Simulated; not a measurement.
**Run report: C₂H₇NOSi, molecular dynamics (part 1 of 5)**

- system: C₂H₇NOSi
- method: RKS PBE0-D4/6-31G*

It belongs to a series of runs on one base structure; here: dynamics from the highest image of the converged band. Figures and captions count atoms from 1; the log counts them from 0 in places.

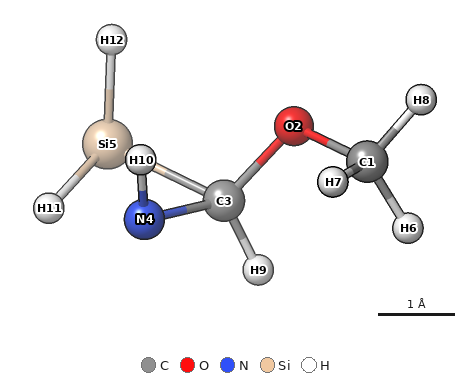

Figure 1. The structure as given in the input (ball-and-stick view, seen at a tilt; atoms are numbered from 1 in the order of the input). Bond lengths as drawn: C–H 1.09 to 1.10 Å, C–N 1.40 Å, C–O 1.39 to 1.42 Å, C–Si 1.97 Å, H–N 1.03 Å and H–Si 1.52 to 1.58 Å.

## Input file
```yaml
crystal:
  periodic: [false, false, false]
  atoms:
    - { symbol: C, position_ang: [-1.216533, -0.127301, 1.366373] }
    - { symbol: O, position_ang: [-0.068031, 0.496576, 0.822597] }
    - { symbol: C, position_ang: [0.645858, -0.352508, -0.009937] }
    - { symbol: "N", position_ang: [0.178179, -0.528711, -1.320684] }
    - { symbol: Si, position_ang: [2.023199, 0.616369, -1.035605] }
    - { symbol: H, position_ang: [-0.949023, -1.035632, 1.924668] }
    - { symbol: H, position_ang: [-1.943082, -0.395337, 0.586739] }
    - { symbol: H, position_ang: [-1.670822, 0.592908, 2.050028] }
    - { symbol: H, position_ang: [0.953125, -1.286246, 0.470427] }
    - { symbol: H, position_ang: [-0.493781, 0.219297, -1.524489] }
    - { symbol: H, position_ang: [1.335524, -0.194005, -2.210445] }
    - { symbol: H, position_ang: [1.282187, 1.93949, -1.085473] }
basis:
  gaussian: { orbitals: "6-31G*" }
hamiltonian:
  xc: pbe0
  dispersion: d4
md:
  timestep: 0.5
  n_steps: 200
  ensemble: nve
  temperature: 100.0
  initial_velocities: maxwell_boltzmann
  seed: 8820
```

Run on 2 threads of Arm Neoverse V2, 24 GiB of memory available, shared host.

Launched with:
```bash
dft run input.yaml --threads 2 --pin off --max-ram 3072MiB --backend cpu --events-out ev --progress --plain --runs-dir out
```

## The program's output
```
Engine: dft, aarch64-unknown-linux-gnu
Functional definition: PBE0
  parameter a = 0.25
  parameter kappa = 0.804
  parameter beta = 0.06672455060314922
  exchange = (1 - a)*pbe_x(kappa = kappa, mu = beta*pi^2/3) + a*exact_x
  correlation = pbe_c(beta = beta)
1049 factors; integrals over basis functions are off by at most 4.8e-4 eV
mean field evaluation 1: about -13582.9377 eV, gradient 5.0e1 eV
mean field evaluation 2: about -13568.0706 eV, gradient 8.8e1 eV
mean field evaluation 4: about -13588.6067 eV, gradient 8.3e0 eV
mean field evaluation 8: about -13588.7777 eV, gradient 6.6e-1 eV
mean field evaluation 16: about -13588.7788 eV, gradient 3.8e-5 eV
mean field -13588.77878193 eV, -499.3784094309 hartree, gradient 3.7e-5 eV, S^2 0.000000; 0 other end points of the search recorded, 0 dependent functions left out
the calculation of the forces begins
reference -13588.77880493 eV, -499.3784102761 hartree; 24, 24 occupied and 69, 69 virtual orbitals, 1049 factors
md step     0: t =     0.00 fs  T =   100.0 K  F+E_penalty+E_count = -13588.98461847 eV  E_kin = 0.129260 eV  conserved = -13588.85535847 eV  (28 SCF iters)
these checks for a lower state are left out or cut short: starts, cluster_reference, orbital_swaps, neighbouring_geometries, increment
1049 factors; integrals over basis functions are off by at most 4.8e-4 eV
mean field -13588.77641646 eV, -499.3783225014 hartree, gradient 9.6e-6 eV, S^2 0.000000; 0 other end points of the search recorded, 0 dependent functions left out
the calculation of the forces begins
reference -13588.77643943 eV, -499.3783233457 hartree; 24, 24 occupied and 69, 69 virtual orbitals, 1049 factors
md step     1: t =     0.50 fs  T =    98.2 K  F+E_penalty+E_count = -13588.98223369 eV  E_kin = 0.126888 eV  conserved = -13588.85534538 eV  (27 SCF iters)
[... from here on the SCF iterations and repeated set-up lines of each step are left out, up to the last step ...]
md step     2: t =     1.00 fs  T =    93.0 K  F+E_penalty+E_count = -13588.97546364 eV  E_kin = 0.120187 eV  conserved = -13588.85527708 eV  (27 SCF iters)
md step     3: t =     1.50 fs  T =    85.3 K  F+E_penalty+E_count = -13588.96543999 eV  E_kin = 0.110274 eV  conserved = -13588.85516599 eV  (27 SCF iters)
md step     4: t =     2.00 fs  T =    76.5 K  F+E_penalty+E_count = -13588.95395410 eV  E_kin = 0.098918 eV  conserved = -13588.85503610 eV  (27 SCF iters)
md step     5: t =     2.50 fs  T =    68.2 K  F+E_penalty+E_count = -13588.94307329 eV  E_kin = 0.088155 eV  conserved = -13588.85491794 eV  (27 SCF iters)
md step     6: t =     3.00 fs  T =    61.8 K  F+E_penalty+E_count = -13588.93466502 eV  E_kin = 0.079826 eV  conserved = -13588.85483943 eV  (27 SCF iters)
md step     7: t =     3.50 fs  T =    58.1 K  F+E_penalty+E_count = -13588.92996771 eV  E_kin = 0.075151 eV  conserved = -13588.85481645 eV  (27 SCF iters)
md step     8: t =     4.00 fs  T =    57.6 K  F+E_penalty+E_count = -13588.92934462 eV  E_kin = 0.074496 eV  conserved = -13588.85484904 eV  (27 SCF iters)
md step     9: t =     4.50 fs  T =    59.9 K  F+E_penalty+E_count = -13588.93229184 eV  E_kin = 0.077371 eV  conserved = -13588.85492043 eV  (27 SCF iters)
md step    10: t =     5.00 fs  T =    64.0 K  F+E_penalty+E_count = -13588.93769252 eV  E_kin = 0.082687 eV  conserved = -13588.85500526 eV  (27 SCF iters)
md step    11: t =     5.50 fs  T =    69.0 K  F+E_penalty+E_count = -13588.94421202 eV  E_kin = 0.089135 eV  conserved = -13588.85507743 eV  (27 SCF iters)
md step    12: t =     6.00 fs  T =    73.9 K  F+E_penalty+E_count = -13588.95070017 eV  E_kin = 0.095581 eV  conserved = -13588.85511878 eV  (26 SCF iters)
md step    13: t =     6.50 fs  T =    78.4 K  F+E_penalty+E_count = -13588.95647479 eV  E_kin = 0.101352 eV  conserved = -13588.85512298 eV  (27 SCF iters)
md step    14: t =     7.00 fs  T =    82.3 K  F+E_penalty+E_count = -13588.96142454 eV  E_kin = 0.106329 eV  conserved = -13588.85509538 eV  (26 SCF iters)
md step    15: t =     7.50 fs  T =    85.8 K  F+E_penalty+E_count = -13588.96593701 eV  E_kin = 0.110889 eV  conserved = -13588.85504807 eV  (26 SCF iters)
md step    16: t =     8.00 fs  T =    89.5 K  F+E_penalty+E_count = -13588.97071669 eV  E_kin = 0.115722 eV  conserved = -13588.85499516 eV  (26 SCF iters)
md step    17: t =     8.50 fs  T =    94.1 K  F+E_penalty+E_count = -13588.97657318 eV  E_kin = 0.121625 eV  conserved = -13588.85494778 eV  (27 SCF iters)
md step    18: t =     9.00 fs  T =   100.1 K  F+E_penalty+E_count = -13588.98425189 eV  E_kin = 0.129341 eV  conserved = -13588.85491096 eV  (26 SCF iters)
md step    19: t =     9.50 fs  T =   107.9 K  F+E_penalty+E_count = -13588.99434998 eV  E_kin = 0.139465 eV  conserved = -13588.85488528 eV  (27 SCF iters)
md step    20: t =    10.00 fs  T =   117.9 K  F+E_penalty+E_count = -13589.00731469 eV  E_kin = 0.152448 eV  conserved = -13588.85486672 eV  (29 SCF iters)
md step    21: t =    10.50 fs  T =   130.5 K  F+E_penalty+E_count = -13589.02350331 eV  E_kin = 0.168653 eV  conserved = -13588.85485019 eV  (27 SCF iters)
md step    22: t =    11.00 fs  T =   145.8 K  F+E_penalty+E_count = -13589.04325736 eV  E_kin = 0.188425 eV  conserved = -13588.85483258 eV  (28 SCF iters)
md step    23: t =    11.50 fs  T =   164.1 K  F+E_penalty+E_count = -13589.06694429 eV  E_kin = 0.212129 eV  conserved = -13588.85481576 eV  (27 SCF iters)
md step    24: t =    12.00 fs  T =   185.8 K  F+E_penalty+E_count = -13589.09492722 eV  E_kin = 0.240121 eV  conserved = -13588.85480652 eV  (27 SCF iters)
md step    25: t =    12.50 fs  T =   210.9 K  F+E_penalty+E_count = -13589.12745309 eV  E_kin = 0.272637 eV  conserved = -13588.85481595 eV  (27 SCF iters)
md step    26: t =    13.00 fs  T =   239.5 K  F+E_penalty+E_count = -13589.16447752 eV  E_kin = 0.309622 eV  conserved = -13588.85485510 eV  (32 SCF iters)
md step    27: t =    13.50 fs  T =   271.2 K  F+E_penalty+E_count = -13589.20548769 eV  E_kin = 0.350556 eV  conserved = -13588.85493125 eV  (32 SCF iters)
md step    28: t =    14.00 fs  T =   305.1 K  F+E_penalty+E_count = -13589.24939573 eV  E_kin = 0.394353 eV  conserved = -13588.85504256 eV  (32 SCF iters)
md step    29: t =    14.50 fs  T =   339.9 K  F+E_penalty+E_count = -13589.29457159 eV  E_kin = 0.439394 eV  conserved = -13588.85517717 eV  (32 SCF iters)
md step    30: t =    15.00 fs  T =   374.2 K  F+E_penalty+E_count = -13589.33903359 eV  E_kin = 0.483719 eV  conserved = -13588.85531489 eV  (32 SCF iters, 3 dispersion substeps)
md step    31: t =    15.50 fs  T =   406.4 K  F+E_penalty+E_count = -13589.38076254 eV  E_kin = 0.525330 eV  conserved = -13588.85543265 eV  (32 SCF iters, 3 dispersion substeps)
md step    32: t =    16.00 fs  T =   435.2 K  F+E_penalty+E_count = -13589.41805883 eV  E_kin = 0.562548 eV  conserved = -13588.85551080 eV  (31 SCF iters, 3 dispersion substeps)
md step    33: t =    16.50 fs  T =   459.8 K  F+E_penalty+E_count = -13589.44984774 eV  E_kin = 0.594310 eV  conserved = -13588.85553795 eV  (31 SCF iters, 3 dispersion substeps)
md step    34: t =    17.00 fs  T =   479.9 K  F+E_penalty+E_count = -13589.47585599 eV  E_kin = 0.620342 eV  conserved = -13588.85551364 eV  (31 SCF iters, 3 dispersion substeps)
md step    35: t =    17.50 fs  T =   496.0 K  F+E_penalty+E_count = -13589.49661405 eV  E_kin = 0.641165 eV  conserved = -13588.85544893 eV  (31 SCF iters, 3 dispersion substeps)
md step    36: t =    18.00 fs  T =   509.0 K  F+E_penalty+E_count = -13589.51327753 eV  E_kin = 0.657913 eV  conserved = -13588.85536434 eV  (31 SCF iters, 3 dispersion substeps)
md step    37: t =    18.50 fs  T =   519.9 K  F+E_penalty+E_count = -13589.52730184 eV  E_kin = 0.672016 eV  conserved = -13588.85528585 eV  (31 SCF iters, 3 dispersion substeps)
md step    38: t =    19.00 fs  T =   529.8 K  F+E_penalty+E_count = -13589.54003982 eV  E_kin = 0.684802 eV  conserved = -13588.85523788 eV  (31 SCF iters, 3 dispersion substeps)
md step    39: t =    19.50 fs  T =   539.3 K  F+E_penalty+E_count = -13589.55236436 eV  E_kin = 0.697128 eV  conserved = -13588.85523601 eV  (31 SCF iters, 3 dispersion substeps)
md step    40: t =    20.00 fs  T =   548.6 K  F+E_penalty+E_count = -13589.56442609 eV  E_kin = 0.709144 eV  conserved = -13588.85528228 eV  (29 SCF iters, 3 dispersion substeps)
md step    41: t =    20.50 fs  T =   557.2 K  F+E_penalty+E_count = -13589.57562481 eV  E_kin = 0.720261 eV  conserved = -13588.85536341 eV  (31 SCF iters, 3 dispersion substeps)
md step    42: t =    21.00 fs  T =   564.3 K  F+E_penalty+E_count = -13589.58481231 eV  E_kin = 0.729357 eV  conserved = -13588.85545575 eV  (31 SCF iters, 3 dispersion substeps)
md step    43: t =    21.50 fs  T =   568.7 K  F+E_penalty+E_count = -13589.59065889 eV  E_kin = 0.735127 eV  conserved = -13588.85553202 eV  (31 SCF iters, 3 dispersion substeps)
md step    44: t =    22.00 fs  T =   569.8 K  F+E_penalty+E_count = -13589.59206737 eV  E_kin = 0.736497 eV  conserved = -13588.85557055 eV  (31 SCF iters, 3 dispersion substeps)
md step    45: t =    22.50 fs  T =   567.0 K  F+E_penalty+E_count = -13589.58850136 eV  E_kin = 0.732939 eV  conserved = -13588.85556260 eV  (31 SCF iters, 3 dispersion substeps)
md step    46: t =    23.00 fs  T =   560.6 K  F+E_penalty+E_count = -13589.58012916 eV  E_kin = 0.724617 eV  conserved = -13588.85551204 eV  (31 SCF iters, 3 dispersion substeps)
md step    47: t =    23.50 fs  T =   551.1 K  F+E_penalty+E_count = -13589.56776309 eV  E_kin = 0.712329 eV  conserved = -13588.85543375 eV  (31 SCF iters, 3 dispersion substeps)
md step    48: t =    24.00 fs  T =   539.4 K  F+E_penalty+E_count = -13589.55263270 eV  E_kin = 0.697285 eV  conserved = -13588.85534737 eV  (31 SCF iters, 3 dispersion substeps)
md step    49: t =    24.50 fs  T =   526.7 K  F+E_penalty+E_count = -13589.53608667 eV  E_kin = 0.680817 eV  conserved = -13588.85526978 eV  (31 SCF iters, 3 dispersion substeps)
md step    50: t =    25.00 fs  T =   513.8 K  F+E_penalty+E_count = -13589.51933144 eV  E_kin = 0.664121 eV  conserved = -13588.85521049 eV  (31 SCF iters, 3 dispersion substeps)
md step    51: t =    25.50 fs  T =   501.4 K  F+E_penalty+E_count = -13589.50328273 eV  E_kin = 0.648113 eV  conserved = -13588.85516970 eV  (32 SCF iters, 3 dispersion substeps)
md step    52: t =    26.00 fs  T =   490.0 K  F+E_penalty+E_count = -13589.48855377 eV  E_kin = 0.633411 eV  conserved = -13588.85514249 eV  (32 SCF iters, 3 dispersion substeps)
md step    53: t =    26.50 fs  T =   480.0 K  F+E_penalty+E_count = -13589.47553598 eV  E_kin = 0.620415 eV  conserved = -13588.85512048 eV  (32 SCF iters, 3 dispersion substeps)
md step    54: t =    27.00 fs  T =   471.5 K  F+E_penalty+E_count = -13589.46451337 eV  E_kin = 0.609414 eV  conserved = -13588.85509969 eV  (32 SCF iters, 3 dispersion substeps)
md step    55: t =    27.50 fs  T =   464.7 K  F+E_penalty+E_count = -13589.45573256 eV  E_kin = 0.600653 eV  conserved = -13588.85507991 eV  (32 SCF iters, 3 dispersion substeps)
md step    56: t =    28.00 fs  T =   459.8 K  F+E_penalty+E_count = -13589.44940447 eV  E_kin = 0.594338 eV  conserved = -13588.85506632 eV  (32 SCF iters, 3 dispersion substeps)
md step    57: t =    28.50 fs  T =   456.9 K  F+E_penalty+E_count = -13589.44563468 eV  E_kin = 0.590569 eV  conserved = -13588.85506536 eV  (32 SCF iters, 3 dispersion substeps)
md step    58: t =    29.00 fs  T =   455.9 K  F+E_penalty+E_count = -13589.44432588 eV  E_kin = 0.589243 eV  conserved = -13588.85508330 eV  (32 SCF iters, 3 dispersion substeps)
md step    59: t =    29.50 fs  T =   456.4 K  F+E_penalty+E_count = -13589.44509465 eV  E_kin = 0.589973 eV  conserved = -13588.85512118 eV  (28 SCF iters, 3 dispersion substeps)
md step    60: t =    30.00 fs  T =   458.1 K  F+E_penalty+E_count = -13589.44725750 eV  E_kin = 0.592083 eV  conserved = -13588.85517476 eV  (33 SCF iters, 3 dispersion substeps)
md step    61: t =    30.50 fs  T =   460.1 K  F+E_penalty+E_count = -13589.44990961 eV  E_kin = 0.594677 eV  conserved = -13588.85523276 eV  (33 SCF iters, 3 dispersion substeps)
md step    62: t =    31.00 fs  T =   461.7 K  F+E_penalty+E_count = -13589.45210889 eV  E_kin = 0.596830 eV  conserved = -13588.85527900 eV  (32 SCF iters, 3 dispersion substeps)
md step    63: t =    31.50 fs  T =   462.5 K  F+E_penalty+E_count = -13589.45313843 eV  E_kin = 0.597844 eV  conserved = -13588.85529394 eV  (33 SCF iters, 3 dispersion substeps)
md step    64: t =    32.00 fs  T =   462.3 K  F+E_penalty+E_count = -13589.45280046 eV  E_kin = 0.597538 eV  conserved = -13588.85526212 eV  (32 SCF iters, 3 dispersion substeps)
md step    65: t =    32.50 fs  T =   461.5 K  F+E_penalty+E_count = -13589.45165183 eV  E_kin = 0.596474 eV  conserved = -13588.85517777 eV  (33 SCF iters, 3 dispersion substeps)
md step    66: t =    33.00 fs  T =   461.1 K  F+E_penalty+E_count = -13589.45108510 eV  E_kin = 0.596035 eV  conserved = -13588.85504966 eV  (32 SCF iters, 3 dispersion substeps)
md step    67: t =    33.50 fs  T =   462.8 K  F+E_penalty+E_count = -13589.45317476 eV  E_kin = 0.598271 eV  conserved = -13588.85490404 eV  (32 SCF iters, 3 dispersion substeps)
md step    68: t =    34.00 fs  T =   468.4 K  F+E_penalty+E_count = -13589.46026339 eV  E_kin = 0.605485 eV  conserved = -13588.85477876 eV  (33 SCF iters, 3 dispersion substeps)
md step    69: t =    34.50 fs  T =   479.4 K  F+E_penalty+E_count = -13589.47437027 eV  E_kin = 0.619658 eV  conserved = -13588.85471240 eV  (32 SCF iters, 3 dispersion substeps)
md step    70: t =    35.00 fs  T =   496.6 K  F+E_penalty+E_count = -13589.49659717 eV  E_kin = 0.641868 eV  conserved = -13588.85472946 eV  (33 SCF iters, 3 dispersion substeps)
md step    71: t =    35.50 fs  T =   519.8 K  F+E_penalty+E_count = -13589.52675036 eV  E_kin = 0.671920 eV  conserved = -13588.85483030 eV  (33 SCF iters, 3 dispersion substeps)
md step    72: t =    36.00 fs  T =   548.0 K  F+E_penalty+E_count = -13589.56333373 eV  E_kin = 0.708344 eV  conserved = -13588.85498996 eV  (32 SCF iters, 3 dispersion substeps)
md step    73: t =    36.50 fs  T =   579.3 K  F+E_penalty+E_count = -13589.60392754 eV  E_kin = 0.748760 eV  conserved = -13588.85516750 eV  (33 SCF iters, 3 dispersion substeps)
md step    74: t =    37.00 fs  T =   611.6 K  F+E_penalty+E_count = -13589.64581385 eV  E_kin = 0.790493 eV  conserved = -13588.85532060 eV  (32 SCF iters, 3 dispersion substeps)
md step    75: t =    37.50 fs  T =   643.1 K  F+E_penalty+E_count = -13589.68662895 eV  E_kin = 0.831210 eV  conserved = -13588.85541917 eV  (32 SCF iters, 3 dispersion substeps)
md step    76: t =    38.00 fs  T =   672.6 K  F+E_penalty+E_count = -13589.72484133 eV  E_kin = 0.869390 eV  conserved = -13588.85545166 eV  (32 SCF iters, 3 dispersion substeps)
md step    77: t =    38.50 fs  T =   699.8 K  F+E_penalty+E_count = -13589.75995056 eV  E_kin = 0.904527 eV  conserved = -13588.85542396 eV  (28 SCF iters, 3 dispersion substeps)
md step    78: t =    39.00 fs  T =   724.9 K  F+E_penalty+E_count = -13589.79241164 eV  E_kin = 0.937058 eV  conserved = -13588.85535394 eV  (32 SCF iters, 3 dispersion substeps)
md step    79: t =    39.50 fs  T =   749.0 K  F+E_penalty+E_count = -13589.82336455 eV  E_kin = 0.968100 eV  conserved = -13588.85526488 eV  (32 SCF iters, 3 dispersion substeps)
md step    80: t =    40.00 fs  T =   772.9 K  F+E_penalty+E_count = -13589.85427481 eV  E_kin = 0.999096 eV  conserved = -13588.85517910 eV  (31 SCF iters, 3 dispersion substeps)
md step    81: t =    40.50 fs  T =   798.0 K  F+E_penalty+E_count = -13589.88658020 eV  E_kin = 1.031466 eV  conserved = -13588.85511398 eV  (31 SCF iters, 3 dispersion substeps)
md step    82: t =    41.00 fs  T =   824.9 K  F+E_penalty+E_count = -13589.92140761 eV  E_kin = 1.066326 eV  conserved = -13588.85508146 eV  (29 SCF iters, 3 dispersion substeps)
md step    83: t =    41.50 fs  T =   854.3 K  F+E_penalty+E_count = -13589.95938603 eV  E_kin = 1.104300 eV  conserved = -13588.85508578 eV  (31 SCF iters, 3 dispersion substeps)
md step    84: t =    42.00 fs  T =   886.2 K  F+E_penalty+E_count = -13590.00056748 eV  E_kin = 1.145442 eV  conserved = -13588.85512583 eV  (31 SCF iters, 3 dispersion substeps)
md step    85: t =    42.50 fs  T =   920.0 K  F+E_penalty+E_count = -13590.04443952 eV  E_kin = 1.189243 eV  conserved = -13588.85519643 eV  (31 SCF iters, 3 dispersion substeps)
md step    86: t =    43.00 fs  T =   955.2 K  F+E_penalty+E_count = -13590.09000890 eV  E_kin = 1.234720 eV  conserved = -13588.85528885 eV  (31 SCF iters, 3 dispersion substeps)
md step    87: t =    43.50 fs  T =   990.7 K  F+E_penalty+E_count = -13590.13593380 eV  E_kin = 1.280540 eV  conserved = -13588.85539400 eV  (31 SCF iters, 3 dispersion substeps)
md step    88: t =    44.00 fs  T =  1025.2 K  F+E_penalty+E_count = -13590.18067275 eV  E_kin = 1.325170 eV  conserved = -13588.85550291 eV  (29 SCF iters, 3 dispersion substeps)
md step    89: t =    44.50 fs  T =  1057.6 K  F+E_penalty+E_count = -13590.22263072 eV  E_kin = 1.367023 eV  conserved = -13588.85560745 eV  (29 SCF iters, 3 dispersion substeps)
md step    90: t =    45.00 fs  T =  1086.6 K  F+E_penalty+E_count = -13590.26028789 eV  E_kin = 1.404587 eV  conserved = -13588.85570094 eV  (29 SCF iters, 3 dispersion substeps)
md step    91: t =    45.50 fs  T =  1111.4 K  F+E_penalty+E_count = -13590.29230876 eV  E_kin = 1.436531 eV  conserved = -13588.85577728 eV  (30 SCF iters, 3 dispersion substeps)
md step    92: t =    46.00 fs  T =  1130.9 K  F+E_penalty+E_count = -13590.31763932 eV  E_kin = 1.461808 eV  conserved = -13588.85583083 eV  (29 SCF iters, 3 dispersion substeps)
md step    93: t =    46.50 fs  T =  1144.8 K  F+E_penalty+E_count = -13590.33559281 eV  E_kin = 1.479735 eV  conserved = -13588.85585734 eV  (30 SCF iters, 3 dispersion substeps)
md step    94: t =    47.00 fs  T =  1152.8 K  F+E_penalty+E_count = -13590.34590775 eV  E_kin = 1.490050 eV  conserved = -13588.85585760 eV  (29 SCF iters, 3 dispersion substeps)
md step    95: t =    47.50 fs  T =  1155.0 K  F+E_penalty+E_count = -13590.34873542 eV  E_kin = 1.492896 eV  conserved = -13588.85583968 eV  (30 SCF iters, 3 dispersion substeps)
md step    96: t =    48.00 fs  T =  1151.7 K  F+E_penalty+E_count = -13590.34451694 eV  E_kin = 1.488697 eV  conserved = -13588.85581949 eV  (28 SCF iters, 3 dispersion substeps)
md step    97: t =    48.50 fs  T =  1143.4 K  F+E_penalty+E_count = -13590.33374469 eV  E_kin = 1.477927 eV  conserved = -13588.85581795 eV  (29 SCF iters, 3 dispersion substeps)
md step    98: t =    49.00 fs  T =  1130.1 K  F+E_penalty+E_count = -13590.31666441 eV  E_kin = 1.460815 eV  conserved = -13588.85584952 eV  (29 SCF iters, 3 dispersion substeps)
md step    99: t =    49.50 fs  T =  1111.8 K  F+E_penalty+E_count = -13590.29305090 eV  E_kin = 1.437131 eV  conserved = -13588.85591947 eV  (29 SCF iters, 3 dispersion substeps)
md step   100: t =    50.00 fs  T =  1087.8 K  F+E_penalty+E_count = -13590.26215623 eV  E_kin = 1.406143 eV  conserved = -13588.85601327 eV  (26 SCF iters, 3 dispersion substeps)
md step   101: t =    50.50 fs  T =  1057.4 K  F+E_penalty+E_count = -13590.22291009 eV  E_kin = 1.366805 eV  conserved = -13588.85610470 eV  (27 SCF iters, 3 dispersion substeps)
md step   102: t =    51.00 fs  T =  1019.8 K  F+E_penalty+E_count = -13590.17430562 eV  E_kin = 1.318143 eV  conserved = -13588.85616274 eV  (26 SCF iters, 3 dispersion substeps)
md step   103: t =    51.50 fs  T =   974.5 K  F+E_penalty+E_count = -13590.11585232 eV  E_kin = 1.259690 eV  conserved = -13588.85616220 eV  (29 SCF iters, 3 dispersion substeps)
md step   104: t =    52.00 fs  T =   922.1 K  F+E_penalty+E_count = -13590.04794902 eV  E_kin = 1.191860 eV  conserved = -13588.85608892 eV  (29 SCF iters, 3 dispersion substeps)
```

Run time: the PBE0-D4/6-31G* dynamics run behind this (12 atoms in its input) took 6.8 min on 2 threads of Arm Neoverse V2. The machine was shared with other jobs. The program was a development build.
